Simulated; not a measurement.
# Phonons of Pt-Al-Al-Pt stack of (100) layers, part 2 of 3

The plan: relax Pt-Al-Al-Pt stack of (100) layers, check its phonons, and, if the lattice is stable, compute its Eliashberg function and ρ(T).

DFT PBEsol, scalar-relativistic, plane waves, PAW; PAW set soft_1.

So far: The starting structure; Rough relaxation; Relaxing cell and atoms.

### 4. Relaxing tightly for phonons

Phonons are second derivatives about the minimum, so the remaining forces must be small: the thresholds are tightened.

File input.yaml:

```yaml
crystal:
  lattice:
    - [2.8074216551, 0.0, 0.0]
    - [0.0, 2.8074216551, 0.0]
    - [0.0, 0.0, 35.949999695]
  atoms:
    - { symbol: Pt, position: [0.0, 0.0, 0.1639086145] }
    - { symbol: Al, position: [0.5, 0.5, 0.206637917] }
    - { symbol: Al, position: [0.0, 0.0, 0.2683273165] }
    - { symbol: Pt, position: [0.5, 0.5, 0.311056619] }
  periodic: [true, true, false]
kpoints:
  mp_grid: { grid: [10, 10, 1] }
hamiltonian:
  xc: pbesol
  pseudopotentials: { kind: paw, paw: { folder: soft_1 }, xc_functional: pbe }
scf:
  occupations: { method: methfessel_paxton, width: 0.2 }
output:
  forces: true
  stress: true
  eigenvalues: true
relax:
  adjacent_minimum: "off"
  f_tol: 0.001
  max_steps: 60
  cell: { stress_2d_tol: 0.002 }
```

Launch:

```bash
dft run input.yaml --threads 4 --pin off --max-ram 12288MiB --backend cpu --events-out ev --progress --plain --runs-dir out
```

Numbers of over 12 decimals in the logs are rounded to 6 here.

The program printed:

```text
[the first part of the log is left out]
  E_ewald      = 57791.315159
  E_core_change = 0.612341  (= ΣΔE_core)
  E_smearing   = 0.002389  (= −TS)
  E_closure    = -0.000000  (closes the sum)
  Σ components = -25820.878106   (vs F -25820.878106, Δ=0.00e0)
--- Forces (eV/Å), atoms counted from 1 ---
  atom   1  Pt     0.00000000    -0.00000000     0.00006585
  atom   2  Al    -0.00000000     0.00000000    -0.00004170
  atom   3  Al    -0.00000000     0.00000000     0.00004170
  atom   4  Pt     0.00000000    -0.00000000    -0.00006585
[...]
P = ½ c Tr σ = 0.0007 N/m
--- Band table (eV; the first three rows and the last of 21) ---
[...]
° read free of the cell's end (the report's vacuum.weakly_bound_levels)
--- Relaxed structure (5 steps of the walk, 4 accepted, 1 SCFs on fresh bases) ---
[...]
cell:  # Å, volume = 283.3760 Å³
    - [2.807580, 0, 0.0]
    - [0, 2.807580, 0.0]
    - [0.0, 0.0, 35.949999695]
  atoms:
    - { symbol: Pt, position: [0, 0, 0.163870] }
    - { symbol: Al, position: [0.5, 0.5, 0.206559] }
    - { symbol: Al, position: [0, 0, 0.268406] }
    - { symbol: Pt, position: [0.5, 0.5, 0.311095] }
```

It took 22 s on 4 threads of Arm Neoverse V1, shared host; peak memory 0.64 GiB.

Little changed from the start: no atom moved by 0.005 Å and no cell edge by 0.1 %.

### 5. Phonons by linear response: q 2×2×1, k 6×6×1

Couplings are defined for a stable lattice alone, so phonons come first.

input.yaml, the sections that differ from step 4:

```yaml
crystal:
  lattice:
    - [2.8075795914, 0.0, 0.0]
    - [0.0, 2.8075795914, 0.0]
    - [0.0, 0.0, 35.949999695]
  atoms:
    - { symbol: Pt, position: [0.0, 0.0, 0.1638700482] }
    - { symbol: Al, position: [0.5, 0.5, 0.2065590802] }
    - { symbol: Al, position: [0.0, 0.0, 0.2684061533] }
    - { symbol: Pt, position: [0.5, 0.5, 0.3110951853] }
  periodic: [true, true, false]
kpoints:
  mp_grid: { grid: [6, 6, 1] }
output:
  eigenvalues: true
phonons:
  method: dfpt
  qmesh: [2, 2, 1]
  temperatures: { t_max: 1000, t_step: 50 }
  qpath:
    path: [[0.0, 0.0, 0.0], [0.0, 0.5, 0.0], [0.5, 0.5, 0.0], [0.0, 0.0, 0.0]]
    npoints: 10
# hamiltonian, scf: as in step 4
# relax: removed
```

The program printed:

```text
Warning: crystal.symmetry: narrowed to the stabiliser of the run's FFT grids — unitary ops 16 → 8. A phonons.method: dfpt run fills in the rows of the dynamical matrix that it does not solve by its symmetry operations, which is exact only for operations that map its FFT grids onto themselves: filled in by any other, the frequencies could depend on the order in which like atoms are typed, or, by more than the grids' own error, on where the crystal sits among the grids' points. Excluded: 8 operations. The run can therefore solve more perturbations, solve them on more k-points, or both, and cost more. [rest of the remark cut]
[...]
Crystal: 4 atoms, lattice volume = 283.376 Å³
Basis set: ecut = 420 eV, 5613 PW (Γ), exchange–correlation on 40×40×486 points (8 copies of the dense FFT grid, shifted against one another)
Bands: 26, of which v1, the nominal top of the filled ones, is band 21 counted from 1 (20 counted from 0)
Symmetry: 16 space group operations
k-points: 10 of 36 (irreducible under 8 space group operations)
[...]
SCF iter   1: F=—  HF=-25823.042987 eV  |F-HF|=—  |Δ(HF+E_count)|=         —  Δρ=4.28e-2  dr2=1.60e1  ethr=3.10e-3  ⟨swp⟩=12.8  Hψ=2146  notcnv=0
[...]
SCF iter  13: F=-25820.912793 eV  HF=-25820.912793 eV  |F-HF|=1.46e-11  |Δ(HF+E_count)|=  4.95e-10  S|Δr|=    0.00e0  Δρ=2.13e-8  dr2=1.35e-12  ethr=1.00e-12  ⟨swp⟩=17.6  Hψ=2434  notcnv=0
SCF 1 converged in 13 iterations: F = -25820.912793 eV  dr2 = 1.35e-12
[...]
phonons: the bands overlap, so this run is a metal and interpolates without the dipole-dipole term. If the crystal is really an insulator or semiconductor, its LO-TO splitting is missing
NSCF: frozen V_eff on 10 k-points
[...]
DFPT response loops at q = (0, 0, 0) (fractional): preconditioner auto → none (partly filled bands, converged f_vac=0.736); β = 0.50; Broyden in place of MSR1
[...]
SCF converged after 13 iterations
Stability not checked: this state was not tested for a lower state beside it, because cold or Methfessel-Paxton smearing, or corrected tetrahedra, fill the levels in a way that the test cannot read (fill_not_monotonic; see scf.lower_state_search)
Free energy (F): -25820.912793 eV
[...]
Internal energy: -25820.914167 eV  (E = F + TS)
E sigma→0 (E₀):  -25820.913137 eV
Entropy (-TS):   0.001374 eV (0.343 meV/atom)
Fermi energy:    -5.183886 eV
Step filling:    the computed levels leave a gap of 0.1963 eV = 1.0 smearing widths at the electron count; against every level under it full and every level over it empty, smearing changes F+E_penalty+E_count by +5.371 meV and its σ→0 estimate by +5.028 meV
[...]
--- Band table (eV; the first three rows and the last of 10) ---
  k-point 0: bands = [... 17 lower, -7.4293, -7.4293, -6.3611, -6.3607, -6.1484, -4.3730, -0.2933 (-0.3013°), -0.0710, ... 1 higher]
  k-point 1: bands = [... 17 lower, -7.3905, -7.3741, -6.8377, -6.8372, -5.2663, -3.4245, -1.8802, 0.1785, ... 1 higher]
  k-point 2: bands = [... 17 lower, -7.7476, -7.1628, -7.1555, -7.0953, -5.5127, -3.4994, -2.9120, -0.8744, ... 1 higher]
  k-point 9: bands = [... 17 lower, -5.3934, -5.0207, -5.0207, -4.0505, -4.0505, -3.3641, -3.3641, -0.9831, ... 1 higher]
  ° read free of the cell's end (the report's vacuum.weakly_bound_levels)
--- Phonons (Γ-DFPT): 8 representative perturbations + reference (Σ response iterations 40) ---
  ASR residual: 2.110e-5 → 0.000e0 eV/Å²; symmetrization residual: 2.061e-5 eV/Å²
  The last average, over the group as it would stand without the narrowing to the FFT grids, took up to 2.317e-6 eV/Å² of the zone centre's force constants
  ASR residual per site (eV/Å²): 1.61e-5 2.11e-5 1.95e-5 1.31e-5
  Γ frequencies (cm⁻¹): -11.79 -11.79 0.00 0.00 0.00 72.76 215.82 215.82 232.65 232.65 305.63 350.54
--- Phonons (arbitrary-q DFPT): 3 irreducible q on the 2×2×1 mesh ---
  q = [0.0000, 0.0000, 0.0000] (star 1, of the zone-centre solve; hermiticity 4.19e-6, symmetrization 3.24e-13, taken by the last average 2.36e-7): -11.79 -11.79 -0.00 -0.00 0.00 72.76 215.82 215.82 232.65 232.65 305.63 350.54
  q = [0.0000, -0.5000, 0.0000] (star 2, 12 solved perturbations on 16 of 36 k-point pairs; hermiticity 3.44e-7, symmetrization 2.57e-9, taken by the last average 1.34e-7): 93.10 93.10 94.29 94.29 120.38 120.38 209.03 209.03 283.22 283.22 396.92 396.92
  q = [-0.5000, -0.5000, 0.0000] (star 1, 8 solved perturbations in 104 linear systems a pass and spin channel, the states on 16 of 36 k-point pairs; hermiticity 5.35e-7, symmetrization 1.86e-9, taken by the last average 1.21e-7): 124.08 124.08 150.44 150.44 153.28 153.28 262.69 262.69 340.76 340.76 341.84 341.84
  sum rule: each row above includes the acoustic sum rule's correction from the zone centre's row sums; it moved no ω² by more than (0.46 cm⁻¹)²
  mesh force constants: q→R imaginary residual 1.79e-17; ASR residual 2.110e-5 → 0.000e0 eV/Å²; symmetrization residual 4.441e-15 eV/Å²
  interpolated dispersion: 31 rows × 12 modes
  density of states and harmonic sums: on the 22×22×1 q-mesh, interpolated from the force constants of a 2×2×1 supercell (no non-analytic term)
  largest difference from the sums on the solved wave vectors: F 2.65e-1 eV, S 3.64e-4 and C_V 9.90e-5 eV/K
  zero-point energy: 0.146035 eV/cell   skipped modes (ω ≤ 0): 13, of them read as no rigid motion or as one in doubt: 10 (9.504e-2 modes/cell left out, lowest -17.05 cm⁻¹)   left out of the sums: 8.44e-3 of the cell's modes: C_V's classical limit lies that fraction below 3 k_B per atom; for a crystal, a wire or a layer, F and S can be off by more, and a phonons.interpolated_qmesh denser along its periods is the remedy for the sampling
```

Wall time 2.1 min (4 threads); peak memory 1 GiB; 8 min of CPU time.

Numbers from this step:

```
share of imaginary modes in the plain interpolation between solved wavevectors : 0.0087
highest frequency, solved or plainly interpolated                              : 396.9 cm⁻¹
```

Solved on the 2×2×1 mesh alone; all other wavevectors are interpolated. The phonon branches at the labelled points (cm⁻¹):

| point | branch 1 | branch 2 | branch 3 | branch 4 | branch 9 | branch 10 | branch 11 | branch 12 |
| --- | --- | --- | --- | --- | --- | --- | --- | --- |
| Γ | -12 | -12 | 0 | 0 | 233 | 233 | 306 | 350 |
| X | 93 | 93 | 94 | 94 | 283 | 283 | 397 | 397 |
| M | 124 | 124 | 150 | 150 | 341 | 341 | 342 | 342 |
| Γ | -12 | -12 | 0 | 0 | 233 | 233 | 306 | 350 |

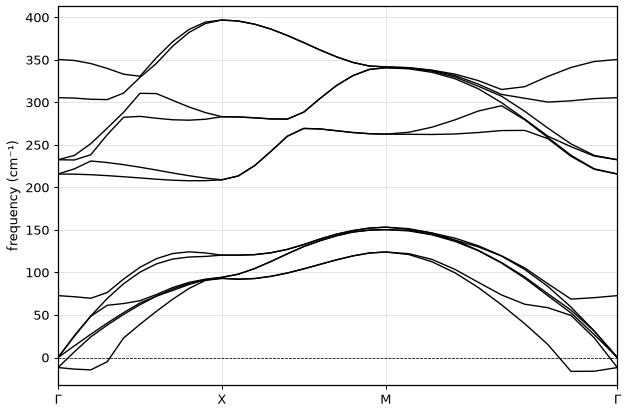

Phonon branches along the path.

Among the solved wavevectors the lowest mode, translations apart, is -11.8 cm⁻¹, imaginary.

### 6. Phonons by linear response: q 2×2×1, k 8×8×1

An imaginary mode on so few k-points may come from the sampling, so the phonons are repeated with another k mesh.

Changes to input.yaml since step 5:

```diff
@@ -12,3 +12,3 @@
 kpoints:
-  mp_grid: { grid: [6, 6, 1] }
+  mp_grid: { grid: [8, 8, 1] }
 hamiltonian:
```

The mesh is denser.

The program printed:

```text
[...]
Crystal: 4 atoms, lattice volume = 283.376 Å³
Basis set: ecut = 420 eV, 5613 PW (Γ), exchange–correlation on 40×40×486 points (8 copies of the dense FFT grid, shifted against one another)
Bands: 26, of which v1, the nominal top of the filled ones, is band 21 counted from 1 (20 counted from 0)
Symmetry: 16 space group operations
k-points: 15 of 64 (irreducible under 8 space group operations)
[...]
SCF iter   1: F=—  HF=-25822.926484 eV  |F-HF|=—  |Δ(HF+E_count)|=         —  Δρ=4.14e-2  dr2=1.46e1  ethr=3.10e-3  ⟨swp⟩=13.1  Hψ=3189  notcnv=0
[...]
SCF iter  12: F=-25820.903486 eV  HF=-25820.903486 eV  |F-HF|=1.35e-10  |Δ(HF+E_count)|=  4.15e-10  S|Δr|=    0.00e0  Δρ=1.79e-8  dr2=1.03e-12  ethr=1.00e-12  ⟨swp⟩=8.4  Hψ=2509  notcnv=0
SCF 1 converged in 12 iterations: F = -25820.903486 eV  dr2 = 1.03e-12
[...]
SCF converged after 12 iterations
[...]
an eigenvalue changed by more than its tolerance at an iteration that met the thresholds in force, so the SCF went on 1 time: the last check found none over its tolerance
Free energy (F): -25820.903486 eV
[...]
Internal energy: -25820.909073 eV  (E = F + TS)
E sigma→0 (E₀):  -25820.904883 eV
Entropy (-TS):   0.005586 eV (1.397 meV/atom)
Fermi energy:    -5.252192 eV
[...]
--- Band table (eV; the first three rows and the last of 15) ---
  k-point 0: bands = [... 17 lower, -7.1524, -7.1524, -6.0341, -6.0337, -5.9765, -4.1961, -0.2378 (-0.2487°), -0.0388, ... 1 higher]
  k-point 1: bands = [... 17 lower, -7.1341, -7.1162, -6.3262, -6.3257, -5.3767, -3.5939, -0.6907 (-0.6907°), 0.0413, ... 1 higher]
  k-point 2: bands = [... 17 lower, -7.1221, -7.1142, -6.8594, -6.8562, -4.6116, -3.3138, -2.6046, -0.0299, ... 1 higher]
  k-point 14: bands = [... 17 lower, -5.1814, -4.6803, -4.6803, -3.8442, -3.8442, -3.1223, -3.1223, -0.7412, ... 1 higher]
  ° read free of the cell's end (the report's vacuum.weakly_bound_levels)
[...]
ASR residual: 5.111e-5 → 0.000e0 eV/Å²; symmetrization residual: 1.759e-5 eV/Å²
[...]
ASR residual per site (eV/Å²): 4.84e-5 2.19e-5 2.17e-5 5.11e-5
[...]
--- Phonons (arbitrary-q DFPT): 3 irreducible q on the 2×2×1 mesh ---
[...]
interpolated dispersion: 31 rows × 12 modes
[...]
```

Elapsed: 2.9 min, on 4 threads; peak memory 1.1 GiB.

This step gave:

```yaml
share_of_imaginary_modes_in_the_plain_interpolation_between_solved_wavevectors: 0.0144
highest_frequency_solved_or_plainly_interpolated: 386.5 cm⁻¹
```

Solved on the 2×2×1 mesh alone; all other wavevectors are interpolated. Phonon branches along the path, in cm⁻¹:

| point | branch 1 | branch 2 | branch 3 | branch 4 | branch 9 | branch 10 | branch 11 | branch 12 |
| --- | --- | --- | --- | --- | --- | --- | --- | --- |
| Γ | 0 | 0 | 0 | 10 | 233 | 233 | 303 | 370 |
| X | 90 | 90 | 90 | 90 | 276 | 276 | 386 | 386 |
| M | 122 | 122 | 148 | 148 | 342 | 342 | 357 | 357 |
| Γ | 0 | 0 | 0 | 10 | 233 | 233 | 303 | 370 |

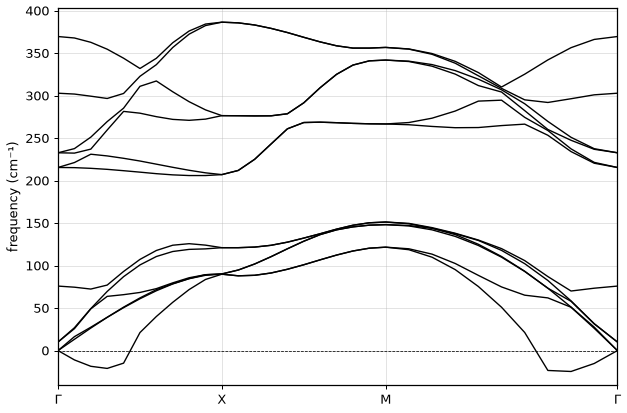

Phonon branches along the path.

The modes has structure finer than the step of the table below, so its rows give means over 25 cm⁻¹, whole bins alone (the curve runs from -35.1 to 408 cm⁻¹). Peaks (cm⁻¹: height): Al 123.7: 0.00753, 224.0: 0.0267, 276.9: 0.0607, 354.9: 0.0426; Pt -21.1: 0.0118, 90.3: 0.0697, 123.7: 0.0831.

Phonopy on the run's constants, 21x21x1 mesh, Gaussian sigma 3.2 cm⁻¹. Modes against wavenumber; means over each step; values in 1/cm⁻¹/cell:

| wavenumber (cm⁻¹) | Al | Pt |
| --- | --- | --- |
| 0 | 2.2e-4 | 0.00151 |
| 25 | 0.00116 | 0.00839 |
| 50 | 0.00200 | 0.0173 |
| 75 | 0.00391 | 0.0505 |
| 100 | 0.00245 | 0.0563 |
| 125 | 0.00468 | 0.0646 |
| 150 | 9.9e-4 | 0.0198 |
| 175 | 0 | 2.0e-7 |
| 200 | 0.00612 | 2.3e-4 |
| 225 | 0.0252 | 0.00172 |
| 250 | 0.0261 | 0.00146 |
| 275 | 0.0519 | 0.00555 |
| 300 | 0.0324 | 0.00321 |
| 325 | 0.0274 | 0.00164 |
| 350 | 0.0328 | 0.00153 |
| 375 | 0.0211 | 8.8e-4 |

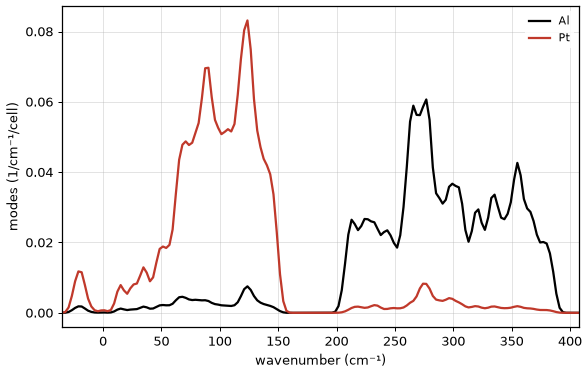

Modes against wavenumber.

No LO-TO term; unit eigenvectors of the mass-weighted matrix. The modes at Γ (shares of kinetic energy by element, %):

| mode | frequency (cm⁻¹) | symmetry | Pt % | Al % |
| --- | --- | --- | --- | --- |
| 1 | 0.0 | unnamed | 88 | 12 |
| 2 | 0.0 | unnamed | 88 | 12 |
| 3 | 0.0 | unnamed | 88 | 12 |
| 4 | 10.1 | Eg | 90 | 10 |
| 5 | 10.1 | Eg | 90 | 10 |
| 6 | 75.9 | A1g | 95 | 5 |
| 7 | 215.5 | Eu | 12 | 88 |
| 8 | 215.5 | Eu | 12 | 88 |
| 9 | 232.8 | Eg | 10 | 90 |
| 10 | 232.8 | Eg | 10 | 90 |
| 11 | 302.9 | A2u | 12 | 88 |
| 12 | 369.6 | A1g | 5 | 95 |

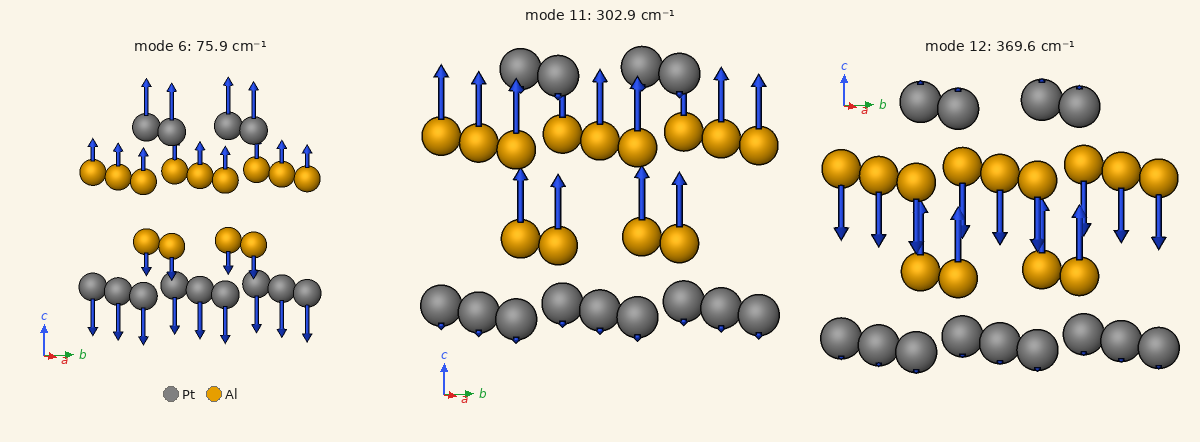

Displacement patterns of modes 6, 11 and 12 at Γ; arrows are exaggerated. 2×2×1 cells are drawn. Some periodic images of atoms are drawn too.

Among the solved wavevectors the lowest mode, translations apart, is 10.1 cm⁻¹, so these are real on this k mesh.

(Part 2 of 3 ends here.)

[Logs are printed without paths, hosts, clocks, repeated set-up lines and the standing remarks that a program may print on its own settings, such as how far it seeks lower states.]

[Hosts, paths, dates, database ids (printed as entryN), source tags and the programs' standing remarks are cut or masked in the printed files.]
